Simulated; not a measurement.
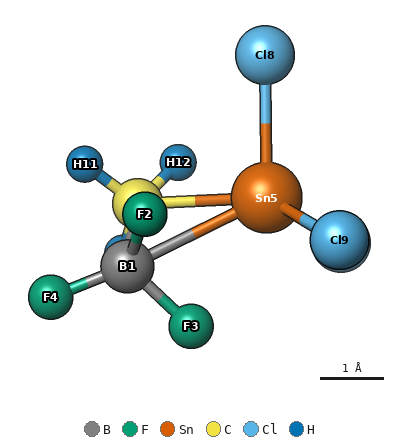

Figure 1. The input geometry of run A (ball-and-stick view, seen at a tilt; atoms are numbered from 1 in the order of the input). Sticks mark near contacts.

**CH3BCl3F3Sn: a changed input and its effect**

System: CH3BCl3F3Sn.
Method of run A: RKS SPW92 (LDA)/def2-TZVPP.

The geometry comes from this level: PBE0-D4/def2-TZVP. Text and figures count atoms from 1; the logs count them from 0 in places.

### The input, run A
```yaml
crystal:
  periodic: [false, false, false]
  atoms:
    - {symbol: B, position_ang: [0.094861, -1.366202, -0.020607]}
    - {symbol: F, position_ang: [1.245430, -1.095690, 0.747631]}
    - {symbol: F, position_ang: [0.424485, -1.113378, -1.369802]}
    - {symbol: F, position_ang: [-0.463694, -2.554204, 0.204492]}
    - {symbol: Sn, position_ang: [0.800614, 1.036583, -0.327032]}
    - {symbol: C, position_ang: [-1.126110, -0.137535, 0.440977]}
    - {symbol: Cl, position_ang: [-0.386861, 2.199075, -1.915891]}
    - {symbol: Cl, position_ang: [0.990598, 2.250358, 1.617298]}
    - {symbol: Cl, position_ang: [2.925153, 0.854360, -1.146611]}
    - {symbol: H, position_ang: [-1.904531, -0.498936, -0.233748]}
    - {symbol: H, position_ang: [-1.246115, -0.506966, 1.462176]}
    - {symbol: H, position_ang: [-1.353929, 0.932535, 0.541016]}
basis:
  gaussian: {orbitals: def2-TZVPP}
hamiltonian: {xc: lda}
```

Command:
```bash
dft run in.yaml --threads 4 --pin off --events-out ev --progress --plain --max-ram 66560MiB --backend cuda --devices 0, --max-vram 37GiB
```

Hardware: 4 CPU threads, shared host.

### Output (run A)
```
Functional definition: SPW92
  exchange = slater_x
  correlation = pw_c
2264 factors; their error is unknown
mean field evaluation 1: about -53114.3163 eV, gradient 7.8e1 eV
mean field evaluation 2: about -53082.1875 eV, gradient 1.3e2 eV
mean field evaluation 4: about -53125.8556 eV, gradient 9.9e0 eV
mean field evaluation 8: about -53126.0290 eV, gradient 3.9e-1 eV
mean field evaluation 16: about -53125.9974 eV, gradient 2.2e-3 eV
mean field -53125.99738714 eV, -1952.3443938829 hartree, gradient 5.1e-5 eV, S^2 0.000000; 0 other end points of the search recorded, 0 dependent functions left out
reference -53125.99743712 eV, -1952.3443957197 hartree; 57, 57 occupied and 316, 316 virtual orbitals, 2264 factors
Total energy: -53125.99743712 eV, -1952.3443957197 hartree
```

The input of run B differs as follows (lines with − go, lines with + come):
```diff
-    - {symbol: B, position_ang: [0.094861, -1.366202, -0.020607]}
-    - {symbol: F, position_ang: [1.245430, -1.095690, 0.747631]}
-    - {symbol: F, position_ang: [0.424485, -1.113378, -1.369802]}
-    - {symbol: F, position_ang: [-0.463694, -2.554204, 0.204492]}
-    - {symbol: Sn, position_ang: [0.800614, 1.036583, -0.327032]}
-    - {symbol: C, position_ang: [-1.126110, -0.137535, 0.440977]}
-    - {symbol: Cl, position_ang: [-0.386861, 2.199075, -1.915891]}
-    - {symbol: Cl, position_ang: [0.990598, 2.250358, 1.617298]}
-    - {symbol: Cl, position_ang: [2.925153, 0.854360, -1.146611]}
-    - {symbol: H, position_ang: [-1.904531, -0.498936, -0.233748]}
-    - {symbol: H, position_ang: [-1.246115, -0.506966, 1.462176]}
-    - {symbol: H, position_ang: [-1.353929, 0.932535, 0.541016]}
+    - {symbol: B, position_ang: [-0.278832, -0.972084, 0.063270]}
+    - {symbol: F, position_ang: [0.893441, -0.406580, 0.728776]}
+    - {symbol: F, position_ang: [-0.249031, 0.154252, -1.113520]}
+    - {symbol: F, position_ang: [0.056476, -2.109144, -0.556564]}
+    - {symbol: Sn, position_ang: [1.413264, 1.251202, -0.697194]}
+    - {symbol: C, position_ang: [-1.618597, -0.841351, 0.858762]}
+    - {symbol: Cl, position_ang: [1.126980, 2.511213, -2.590112]}
+    - {symbol: Cl, position_ang: [1.092614, 2.664525, 1.057967]}
+    - {symbol: Cl, position_ang: [3.424081, 0.218146, -0.938884]}
+    - {symbol: H, position_ang: [-2.471234, -1.107931, 0.230782]}
+    - {symbol: H, position_ang: [-1.610481, -1.528601, 1.709199]}
+    - {symbol: H, position_ang: [-1.778781, 0.166351, 1.247420]}
```

Predict how the results change.

With the same method and basis, run B lies 12.2 kcal/mol lower.

### Output (run B)
```
Functional definition: SPW92
  exchange = slater_x
  correlation = pw_c
2264 factors; their error is unknown
mean field evaluation 1: about -53114.4571 eV, gradient 7.9e1 eV
mean field evaluation 2: about -53058.4462 eV, gradient 1.4e2 eV
mean field evaluation 4: about -53126.3449 eV, gradient 1.0e1 eV
mean field evaluation 8: about -53126.5639 eV, gradient 2.7e-1 eV
mean field evaluation 16: about -53126.5249 eV, gradient 2.4e-3 eV
mean field -53126.52488119 eV, -1952.3637789318 hartree, gradient 6.3e-5 eV, S^2 0.000000; 0 other end points of the search recorded, 0 dependent functions left out
reference -53126.52493317 eV, -1952.3637808421 hartree; 57, 57 occupied and 316, 316 virtual orbitals, 2264 factors
Total energy: -53126.52493317 eV, -1952.3637808421 hartree
```

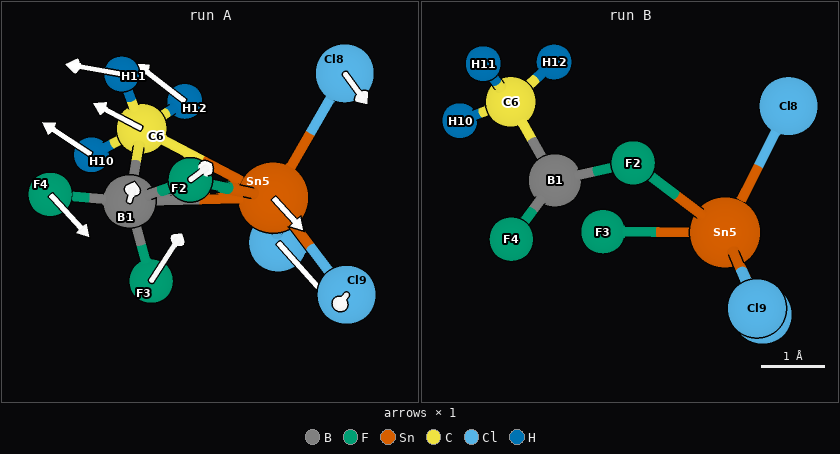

Figure 2. The two input geometries at one scale (ball-and-stick view, seen at a tilt). The white arrows on the first give the shifts of the atoms after the best rigid fit, at true length. A Cl atom moves most after the best rigid fit: 1.61 Å. By element the largest moves are Cl 1.61 Å, F 1.43 Å, H 1.14 Å, C 0.97 Å, Sn 0.76 Å, B 0.54 Å. Among the contacts that change: C–Sn 2.383 → 3.999 Å, F–Sn 2.419 → 2.035 Å, B–Sn 2.523 → 2.896 Å, B–C 1.793 → 1.564 Å.

### The two runs side by side

```tsv
quantity	run A	run B
outcome	converged	converged
total energy (hartree)	−1952.344396	−1952.363781
basis functions	373	373
wall time (shared host)	3.4 s	7 s
```

Hardware used for the timed runs behind this: one NVIDIA H100 GPU, with 4 threads of AMD EPYC 7R13. The machines and some GPUs were shared, and the program was a development build.
